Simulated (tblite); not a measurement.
## C5H10ClNO: molecular dynamics (part 1 of 3)

System: C5H10ClNO, SMILES CCNC(=O)CCCl.
Method: GFN2-xTB Langevin dynamics, gas phase (tblite 0.8.0).

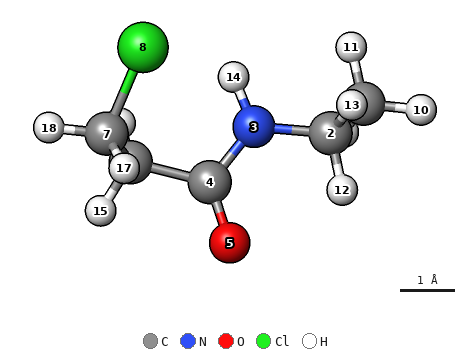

Fig. 1: The input geometry (ball-and-stick view, seen at a tilt; atoms are numbered from 1 in the order of the input). Bond lengths as drawn: C–C 1.52 to 1.53 Å, C–Cl 1.79 Å, C–H 1.09 to 1.10 Å, C–N 1.35 to 1.45 Å, C–O 1.21 Å and H–N 1.01 Å.

## The input
```
{"job": {"kind": "md", "xc": "GFN2-xTB", "basis": "xTB", "temperature": 600, "steps": 2000, "every": 50}, "charge": 0, "multiplicity": 1}
C     -2.845840    -0.165508    -0.088410
C     -1.639224     0.764261    -0.120675
N     -0.407462     0.015573    -0.229745
C      0.501314     0.233668    -1.197642
O      0.364489     1.053682    -2.080288
C      1.747319    -0.647116    -1.090260
C      2.743463    -0.070805    -0.094394
Cl     2.154616    -0.227642     1.584245
H     -2.881658    -0.767676    -0.992817
H     -3.760208     0.417142    -0.021162
H     -2.793553    -0.829346     0.772257
H     -1.681260     1.422083    -0.991353
H     -1.616027     1.379413     0.786304
H     -0.193164    -0.630465     0.514587
H      2.223661    -0.662731    -2.072372
H      1.475713    -1.665396    -0.808250
H      2.905799     0.991715    -0.275985
H      3.693262    -0.604535    -0.135215
```

The first line tells a small driver script what to run in tblite; the rest is the geometry in Å.

Machine: 1 CPU thread, shared host.

Command:
```bash
OMP_NUM_THREADS=1 python <driver script> task.json out
```

## What the program printed
```
t/fs     T/K      E/eV
    0.0   508.9   -744.49982
   25.0   364.8   -743.94727
   50.0   382.3   -743.50098
   75.0   348.2   -743.70260
  100.0   514.3   -743.72307
  125.0   584.0   -743.47977
  150.0   532.9   -742.97416
  175.0   566.4   -742.61710
  200.0   609.6   -742.68345
  225.0   736.1   -743.29075
  250.0   686.6   -743.01125
  275.0   499.8   -742.37272
  300.0   557.5   -742.38926
  325.0   992.3   -743.59800
  350.0   863.8   -743.39386
  375.0   631.1   -743.07242
  400.0   789.2   -743.60089
  425.0   675.7   -743.09733
  450.0   532.0   -743.05209
  475.0   563.9   -742.84290
  500.0   575.6   -743.10665
  525.0   737.2   -742.81144
  550.0   707.6   -743.43613
  575.0   832.7   -743.28840
  600.0   664.5   -742.83659
  625.0   708.5   -742.79981
  650.0   784.7   -743.19135
  675.0   660.1   -742.44891
  700.0   881.4   -743.00891
  725.0   823.5   -742.87791
  750.0   718.9   -743.13848
  775.0   671.4   -742.92605
  800.0   862.9   -743.32994
  825.0   759.4   -743.14347
  850.0   942.1   -743.32852
  875.0   674.8   -742.84713
  900.0   641.3   -742.84445
  925.0   710.0   -742.70812
  950.0   574.1   -742.72025
  975.0  1017.2   -743.24241
 1000.0   673.1   -743.24834
```

## Trajectory as extended XYZ (Å, eV, eV/Å), 41 frames, from step=0 to step=40
```
18
Properties=species:S:1:pos:R:3:forces:R:3 step=0 time_fs=0.0 energy=-744.49982 temperature=508.9
C    -2.8458   -0.1655   -0.0884    0.0031   0.0062  -0.0056
C    -1.6392    0.7643   -0.1207    0.0007   0.0027   0.0056
N    -0.4075    0.0156   -0.2297   -0.0013  -0.0016   0.0036
C     0.5013    0.2337   -1.1976   -0.0017  -0.0044  -0.0012
O     0.3645    1.0537   -2.0803    0.0002   0.0067  -0.0062
C     1.7473   -0.6471   -1.0903    0.0008  -0.0017  -0.0011
C     2.7435   -0.0708   -0.0944   -0.0017  -0.0067  -0.0043
Cl    2.1546   -0.2276    1.5842    0.0015   0.0030  -0.0008
H    -2.8817   -0.7677   -0.9928   -0.0033  -0.0025   0.0037
H    -3.7602    0.4171   -0.0212   -0.0012  -0.0040   0.0008
H    -2.7936   -0.8293    0.7723   -0.0038  -0.0027  -0.0015
H    -1.6813    1.4221   -0.9914    0.0025  -0.0021  -0.0006
H    -1.6160    1.3794    0.7863    0.0026  -0.0001  -0.0004
H    -0.1932   -0.6305    0.5146   -0.0011   0.0037   0.0000
H     2.2237   -0.6627   -2.0724   -0.0025   0.0009   0.0050
H     1.4757   -1.6654   -0.8082    0.0055   0.0026  -0.0018
H     2.9058    0.9917   -0.2760   -0.0018   0.0014   0.0029
H     3.6933   -0.6045   -0.1352    0.0017  -0.0013   0.0020
18
Properties=species:S:1:pos:R:3:forces:R:3 step=1 time_fs=25.0 energy=-743.94727 temperature=364.8
C    -2.8157   -0.2323   -0.0424   -0.3739  -0.5297  -1.5394
C    -1.6999    0.7911   -0.0752    1.1536   0.7261  -2.2051
N    -0.3734    0.1531   -0.1624   -0.3701   0.4763  -0.8077
C     0.4714    0.2254   -1.2306   -0.4145   0.6071  -0.4031
O     0.3622    0.9808   -2.2018   -0.1630  -1.1270   1.6299
C     1.7052   -0.6974   -1.0868   -0.6010   0.7369   0.6441
C     2.6758   -0.0150   -0.1071   -1.4495   2.2541  -0.8192
Cl    2.2122   -0.2407    1.5979    0.0860   0.0346  -0.2295
H    -3.1151   -0.6863   -1.0768    0.5472   1.1261   1.7146
H    -3.6642    0.2162    0.4521   -0.3753  -0.0690  -0.2235
H    -2.4867   -1.0642    0.5454    0.0879  -0.5306   0.4401
H    -1.7102    1.4491   -1.0163   -0.2798  -0.8035   1.0619
H    -1.7562    1.4766    0.7650    0.1400  -0.1431   0.3202
H    -0.1369   -0.4971    0.5621    0.0547  -0.1743   0.2379
H     2.1267   -0.6671   -2.0653    0.6344  -0.2268  -0.6824
H     1.4341   -1.7242   -0.8217    0.1140   0.2638   0.1396
H     2.6405    1.1469   -0.3654    0.0507  -2.0300   0.7152
H     3.6731   -0.3203   -0.2385    1.1588  -0.5910   0.0063
18
Properties=species:S:1:pos:R:3:forces:R:3 step=2 time_fs=50.0 energy=-743.50098 temperature=382.3
C    -2.7907   -0.2453    0.2337    1.5115  -0.3413  -1.3665
C    -1.6443    0.8264   -0.0413   -0.5800   0.1938  -1.7843
N    -0.3365    0.1944   -0.1967   -1.0253  -0.3793   1.2465
C     0.4443    0.1703   -1.3028   -1.0832   1.2833   0.1659
O     0.2125    0.8033   -2.3261    0.0581  -0.5933   0.8829
C     1.6878   -0.6197   -1.0681   -0.1889  -0.9890  -1.4472
C     2.6832    0.0514   -0.1585    1.0152   0.2638  -0.8337
Cl    2.2483   -0.2203    1.5759    0.4943   0.2620  -0.7223
H    -3.2128   -0.5771   -0.7668    0.4482   0.2897   1.3941
H    -3.5202    0.2317    0.8276   -0.9508   0.3910   0.3445
H    -2.4470   -1.1557    0.8109   -0.0476   1.0877  -0.7902
H    -1.8414    1.4104   -1.0623    0.2346  -1.2095   1.9475
H    -1.6186    1.5977    0.7573    0.0792  -0.5728  -0.2894
H    -0.1417   -0.4091    0.6376    0.1950   0.7210  -1.2483
H     2.1152   -0.6467   -2.1742   -0.4152  -0.7902   2.2448
H     1.3519   -1.5733   -0.5275    0.8612   0.7198  -1.4707
H     2.8022    1.1317   -0.4030   -0.3585  -0.5307   0.5802
H     3.6452   -0.4177   -0.4736   -0.2477   0.1941   1.1461
18
Properties=species:S:1:pos:R:3:forces:R:3 step=3 time_fs=75.0 energy=-743.70260 temperature=348.2
C    -2.6254   -0.2164    0.4879   -1.1649   2.3507   2.0890
C    -1.6496    0.8610   -0.0820   -0.5221  -1.9546  -0.6408
N    -0.4258    0.1134   -0.2257    0.9929   0.9407  -0.1574
C     0.3870    0.2118   -1.3034    0.2193  -0.6997  -0.2553
O     0.0989    0.7458   -2.3606    0.2705  -0.3375   0.7600
C     1.7178   -0.6224   -1.1072   -1.2060   1.1193  -1.5184
C     2.7058    0.0782   -0.1909    0.8716  -0.3439  -0.7611
Cl    2.2586   -0.2280    1.5339    0.4947   0.1116  -0.5038
H    -2.8762   -0.9677   -0.2240    0.0747  -0.3525  -0.2994
H    -3.5738    0.3689    0.7765    1.0139  -1.0512  -0.4452
H    -2.2627   -0.6697    1.4841   -0.2298   0.6626  -1.7405
H    -1.9166    1.2946   -1.0478   -0.3752  -0.6170  -0.2748
H    -1.5187    1.7182    0.5164    0.1021   0.8010   1.3767
H     0.0676    0.0665    0.6518    0.1378  -0.5496   0.1993
H     2.1120   -0.5771   -2.1793   -0.1390  -0.6623   1.4144
H     1.4661   -1.6371   -0.7204    0.3314   0.7493  -0.6079
H     2.7799    1.1796   -0.3339   -0.2197  -0.7476   0.0922
H     3.6879   -0.3881   -0.5222   -0.6523   0.5806   1.2730
18
Properties=species:S:1:pos:R:3:forces:R:3 step=4 time_fs=100.0 energy=-743.72307 temperature=514.3
C    -2.6791   -0.0718    0.6511   -1.9678  -1.3030   1.9034
C    -1.7020    0.7059   -0.1323    1.5287   0.4062   1.4518
N    -0.3302    0.1875   -0.1533   -0.0012  -0.1691  -1.0286
C     0.3889    0.1950   -1.3110    0.6773  -0.4778  -0.8468
O     0.0852    0.7614   -2.3564    0.1063  -0.4698   1.4663
C     1.7812   -0.6412   -1.2209   -3.0841   2.5075   1.6421
C     2.6487    0.1020   -0.2028    0.3474  -1.0804  -0.8646
Cl    2.2826   -0.2403    1.5097    0.0262   0.0588  -0.3409
H    -2.9482   -1.0807    0.2801    0.5230   0.5019  -0.2753
H    -3.6953    0.4296    0.7566    1.3898  -0.1882  -0.2563
H    -2.3272   -0.2573    1.6974   -0.1323   0.3434  -0.6996
H    -1.9516    0.8137   -1.1093   -1.0879  -0.0811  -3.2684
H    -1.6794    1.7325    0.2003    0.1836   0.5640   0.7885
H    -0.0769   -0.4985    0.5314    0.1007  -0.0121   0.3551
H     2.1974   -0.6424   -2.1707    0.9007   0.2723  -1.6282
H     1.4702   -1.6168   -0.9934    0.0234  -1.3754   0.7496
H     2.5875    1.1630   -0.4013    0.0080   0.2362   0.2498
H     3.6418   -0.2742   -0.4422    0.4583   0.2666   0.6022
18
Properties=species:S:1:pos:R:3:forces:R:3 step=5 time_fs=125.0 energy=-743.47977 temperature=584.0
C    -2.7158    0.0536    0.7665    1.2879  -3.4110   0.5897
C    -1.7246    0.6141   -0.1847    0.1360   2.1012  -1.0251
N    -0.3502    0.1128   -0.1774   -1.1107  -0.2666   0.3918
C     0.3993    0.0968   -1.2775    0.0925   1.6117  -0.7103
O     0.0197    0.7014   -2.2630   -0.1010  -0.2543  -0.7920
C     1.8236   -0.4912   -1.2587   -2.5703  -0.7122   1.3005
C     2.7043    0.1862   -0.2452   -1.1534  -2.6926   0.2679
Cl    2.3012   -0.2587    1.4579   -0.2326  -0.1685   0.0790
H    -2.7074   -1.0828    0.7872    0.4835   0.8612  -0.1793
H    -3.7335    0.2060    0.6432   -1.5649   1.1878  -0.8276
H    -2.4429    0.3412    1.7329    0.2757   0.4843   1.7005
H    -2.0868    0.4728   -1.1948    0.0503  -0.0216  -0.5007
H    -1.7483    1.7565   -0.0176    0.4085  -1.2591  -0.2382
H     0.0495   -0.2211    0.6582    0.2098  -0.4505   1.1505
H     2.0620   -0.4868   -2.2910    1.0629   0.3462  -0.7076
H     1.6444   -1.5165   -0.9664    0.3567  -0.6713   0.0900
H     2.5459    1.1793   -0.2681    0.1867   3.3632  -0.2663
H     3.6453   -0.2299   -0.3480    2.1826  -0.0478  -0.3229
18
Properties=species:S:1:pos:R:3:forces:R:3 step=6 time_fs=150.0 energy=-742.97416 temperature=532.9
C    -2.5600    0.2080    0.8417   -1.3526  -2.1311   0.3852
C    -1.7161    0.5441   -0.3109   -1.9201   2.5653  -2.4418
N    -0.4732   -0.0840   -0.2359    1.6956  -0.0761   1.0916
C     0.3603    0.2177   -1.2431    1.4557  -1.5673   0.3259
O    -0.0268    0.6589   -2.2885   -0.0313   0.6962  -0.7863
C     1.8464   -0.3634   -1.1247   -3.4560  -1.6374  -3.9116
C     2.7220    0.2692   -0.2009   -0.2435   2.0415   2.4770
Cl    2.2959   -0.3364    1.4247   -0.2228  -0.3532   0.9953
H    -2.3370   -0.7984    1.1385    0.6565  -0.8870   0.2871
H    -3.6410    0.0969    0.8115   -0.1835   0.8869  -0.9461
H    -2.3326    0.8091    1.6411    0.4637   1.5165   1.9762
H    -2.2183    0.1714   -1.3215    0.9509   1.1490   1.6769
H    -1.5384    1.7675   -0.2996   -0.6596  -2.4880  -0.6048
H    -0.0527   -0.1744    0.7006   -0.2566  -0.1355  -0.5032
H     2.0711   -0.2342   -2.2344    0.7128  -0.1644   1.2571
H     1.6902   -1.4816   -0.9762    0.4489   1.1934   0.0248
H     2.4773    1.3646   -0.0437    0.8652  -0.8608  -0.7358
H     3.7428   -0.0075   -0.2415    1.0768   0.2521  -0.5676
18
Properties=species:S:1:pos:R:3:forces:R:3 step=7 time_fs=175.0 energy=-742.61710 temperature=566.4
C    -2.5059    0.2670    1.0706   -1.8082   0.5558   2.3677
C    -1.8126    0.5101   -0.2470   -2.4020  -0.3742  -2.2625
N    -0.5138   -0.0747   -0.3657    2.1121  -0.0101  -0.0718
C     0.4077    0.0971   -1.4010   -0.8301   0.6183   1.3151
O    -0.0297    0.5717   -2.4266    0.9165  -0.0784  -0.2867
C     2.0026   -0.2202   -1.2054   -2.0512  -0.8405  -2.5450
C     2.7475    0.4241   -0.0763    0.0890   0.6238   1.1874
Cl    2.2596   -0.3776    1.4609   -0.5249  -0.0197   0.3650
H    -2.5714   -0.7837    1.3991    1.2887   0.2677  -0.0042
H    -3.6234    0.3702    1.0052    0.7668   0.7529  -0.6392
H    -2.2813    0.9809    1.9903    0.2719  -1.5100  -1.9230
H    -2.5617   -0.1257   -1.0496    1.6952   1.8003   1.3988
H    -1.8517    1.6412   -0.5180    0.2611  -1.8920   0.1892
H    -0.2337   -0.6080    0.4332    0.2888  -0.1265   0.4584
H     2.3526    0.1215   -2.2458   -0.0327  -0.2126   1.5136
H     2.0821   -1.3656   -1.2585    0.0631   1.5131   0.5048
H     2.4786    1.5699    0.1089    0.9174  -2.2537  -0.6895
H     3.8349    0.1002   -0.0064   -1.0215   1.1860  -0.8781
18
Properties=species:S:1:pos:R:3:forces:R:3 step=8 time_fs=200.0 energy=-742.68345 temperature=609.6
C    -2.3804    0.2483    1.1643    2.2599  -0.1600   1.2830
C    -1.8496    0.3613   -0.2877   -0.3778  -1.3143  -0.1202
N    -0.4114    0.0051   -0.3157    0.6306  -0.5177  -1.3014
C     0.4419    0.1813   -1.4405   -3.1644  -0.1554  -0.1975
O     0.0967    0.4913   -2.5917   -0.6280  -0.1371   2.1623
C     1.8741   -0.0892   -1.2669    0.3214  -0.5700   0.0162
C     2.5060    0.4718   -0.0544    2.5223   0.1668   1.1238
Cl    2.2373   -0.4261    1.5170   -0.2102   0.0097  -0.5737
H    -2.8390   -0.6963    1.5226    1.5406  -0.1896  -0.4428
H    -3.2001    0.8206    1.3524   -2.4906   2.3309  -0.4289
H    -1.6486    0.7743    1.9752   -0.9691  -1.8419  -1.8827
H    -2.5843   -0.2199   -1.0783    1.9066   0.9144   1.7653
H    -1.8411    1.3947   -0.5787   -0.4249   0.5828  -0.2632
H    -0.0807   -0.5579    0.5051   -0.2212   0.8395  -1.2687
H     2.2670    0.3369   -2.1754    0.7547   0.5615  -0.2174
H     2.0437   -1.1398   -1.4200    0.1212  -0.8086   0.3910
H     2.0831    1.4865    0.1714    1.0105  -0.7184  -0.3165
H     3.7116    0.3369   -0.1693   -2.5816   1.0074   0.2715
18
Properties=species:S:1:pos:R:3:forces:R:3 step=9 time_fs=225.0 energy=-743.29075 temperature=736.1
C    -2.1113    0.2288    1.1608   -0.4203  -0.7102   0.1835
C    -1.7700    0.2824   -0.3357   -0.3028  -1.5006  -0.1502
N    -0.3099    0.1713   -0.4290   -1.9765   0.0206  -1.4300
C     0.4378    0.1606   -1.5542   -2.7282   1.4395  -0.5985
O    -0.0876    0.5055   -2.6507    2.2893  -1.4396   2.6007
C     1.8776   -0.1327   -1.1441   -1.1626   2.1727  -0.6289
C     2.4229    0.5652    0.1243    2.0165  -2.3460  -2.0983
Cl    2.1640   -0.4676    1.5263   -0.0437  -0.1510   0.5498
H    -2.4317   -0.7509    1.5597    0.6918  -0.0643  -0.6869
H    -2.9415    0.8025    1.4669   -1.0910   1.1949  -0.2865
H    -1.3155    0.5791    1.7873    0.6630   0.1203   0.1175
H    -2.2917   -0.6054   -0.8433    0.8695   0.8132   0.4741
H    -2.1391    1.1343   -0.9079    0.1569   0.3372   0.4190
H     0.0805    0.0795    0.4585    0.9486  -0.4764   1.2529
H     2.3272    0.1971   -2.0306    1.6948   0.6647  -1.1185
H     2.0445   -1.1417   -1.0699    0.1656  -2.5067   0.2321
H     1.9913    1.4861    0.2912   -0.5324   1.9254   0.3347
H     3.5449    0.5640   -0.1055   -1.2385   0.5063   0.8337
18
Properties=species:S:1:pos:R:3:forces:R:3 step=10 time_fs=250.0 energy=-743.01125 temperature=686.6
C    -2.0166    0.2401    1.0545   -3.2563   0.0262   3.2035
C    -1.7385    0.2959   -0.3470    0.7556   0.6810  -3.4255
N    -0.2778    0.2623   -0.3971   -1.1582  -0.7674   1.7808
C     0.4127    0.2924   -1.5207    1.5335  -1.4484   0.5146
O    -0.0174    0.3627   -2.6355   -0.5026   0.6062  -0.9516
C     1.8976   -0.0403   -1.2078   -0.9242  -0.9299  -2.3355
C     2.3260    0.5841    0.1070   -1.5699  -0.8719  -0.8009
Cl    2.1204   -0.5309    1.5910    0.1698   0.7621  -1.1230
H    -1.8390   -0.7509    1.5404   -0.3002   0.4886  -0.7395
H    -3.1254    0.5347    1.2825    1.8809  -0.4703  -0.1748
H    -1.3483    0.8997    1.5496    0.1403   0.9492   0.7619
H    -2.1974   -0.5267   -0.8693    0.0517  -0.9295  -0.3739
H    -2.0728    1.1572   -1.0249    0.2916  -0.3785   1.4945
H     0.0894   -0.1828    0.4973   -0.1232   0.7860  -1.7313
H     2.3748    0.1472   -2.2468    0.2486   0.3344   2.0587
H     1.8713   -1.1327   -1.1741    0.2336  -0.1314   0.2120
H     1.5900    1.3829    0.1537    0.7468   0.4938   1.0082
H     3.3265    0.8109   -0.0338    1.7824   0.7998   0.6218
18
Properties=species:S:1:pos:R:3:forces:R:3 step=11 time_fs=275.0 energy=-742.37272 temperature=499.8
C    -2.1840    0.3097    1.1316   -0.3113   2.0567   2.8119
C    -1.7803    0.3175   -0.2864    2.2263   3.3713  -0.8799
N    -0.3366    0.1947   -0.4284   -0.1423  -0.6643  -0.6038
C     0.4256    0.0998   -1.5186    2.2992   1.3130   0.5754
O     0.0801    0.3813   -2.6319   -0.4278  -0.4897  -0.9135
C     2.0581    0.0413   -1.1742   -2.2972   0.3042  -0.8610
C     2.3385    0.6125    0.2408   -2.6915   1.6022  -2.5430
Cl    2.0884   -0.5708    1.4725   -0.3975  -0.2085   0.7893
H    -1.5471   -0.3019    1.8666   -1.5928  -0.4651  -1.5466
H    -3.3774    0.2700    1.2099    2.8671  -0.1630   0.2662
H    -1.7793    1.3056    1.5949   -1.4042  -0.8578  -0.8708
H    -2.2266   -0.3031   -0.9312   -1.8752  -3.1859  -1.8698
H    -1.9350    1.2911   -0.8612   -0.5236  -0.2072   1.1301
H     0.0897    0.0388    0.4230    1.0757  -0.5528   1.9074
H     2.5884    0.5925   -2.0399   -0.9003  -0.5813   1.5479
H     2.3994   -0.9844   -1.1952   -0.0741  -0.2912  -0.1717
H     1.7779    1.6440    0.2922    0.7769  -1.9177   0.6284
H     3.3278    0.7746    0.1212    3.3925   0.9369   0.6035
18
Properties=species:S:1:pos:R:3:forces:R:3 step=12 time_fs=300.0 energy=-742.38926 temperature=557.5
C    -2.3393    0.4761    1.1930    2.8106   0.6670  -0.9350
C    -1.7193    0.3430   -0.2643    1.5096  -0.1948   0.4192
N    -0.3006   -0.1408   -0.4338   -0.2192   1.3630   3.3618
C     0.4739    0.2601   -1.4580    0.6465  -0.3768  -2.1851
O     0.1608    0.3329   -2.6554   -0.5934   0.3709   1.9101
C     1.9786    0.2508   -1.1887   -0.1002  -3.4269  -0.0386
C     2.4336    0.6489    0.2540   -2.8431   1.3216  -2.6288
Cl    2.0621   -0.6232    1.4385    0.5851   0.5460   0.0038
H    -1.8899   -0.2809    1.8497   -0.9175  -0.6686  -0.6555
H    -3.3903    0.4736    0.9882   -0.2432  -0.1264   0.7036
H    -1.9680    1.3478    1.7812   -0.6837   0.2026  -1.0563
H    -2.2322   -0.3893   -0.7804   -1.7493  -1.9748  -0.6786
H    -1.7290    1.1207   -1.0006   -0.6035   1.5650   0.4049
H     0.1342   -0.0880    0.5507   -0.3677  -0.3341  -2.0364
H     2.5326    0.7221   -2.0381   -0.5111  -0.2221   0.9923
H     2.0986   -0.9516   -1.3352    0.4215   2.3544   0.2689
H     1.7882    1.6061    0.3288    1.1082  -1.2141   1.0676
H     3.4201    0.9040    0.0270    1.7504   0.1482   1.0822
```

The tblite run behind this (18 atoms in its input) took 64 s on one thread (processor not recorded).
